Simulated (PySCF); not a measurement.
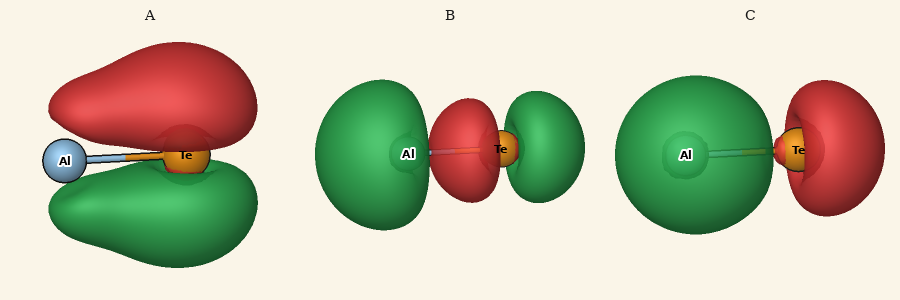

Figure 1: AlTe (doublet). Three frontier β-spin orbitals, each drawn at the value that holds 80 % of its norm (green and red are the two phases), in no order; of a degenerate pair one member is drawn.

Core potentials replace the inner electrons of Te.

The calculation used PBE0/def2-SVP, non-relativistic Hamiltonian with scalar-relativistic core potentials where named, at a bond length of 2.380 Å (PySCF 2.14.0).

Q: Label each orbital by symmetry, say whether it is occupied, and order them by energy.

A: Orbital C: σ, occupied in this spin, −9.28 eV; shared between the atoms (Al 55 %, Te 45 %).
Orbital A: π, occupied in this spin, −6.40 eV; mainly on Te (85 %).
Orbital B: σ, empty in this spin, −4.21 eV; shared between the atoms (Al 65 %, Te 35 %).
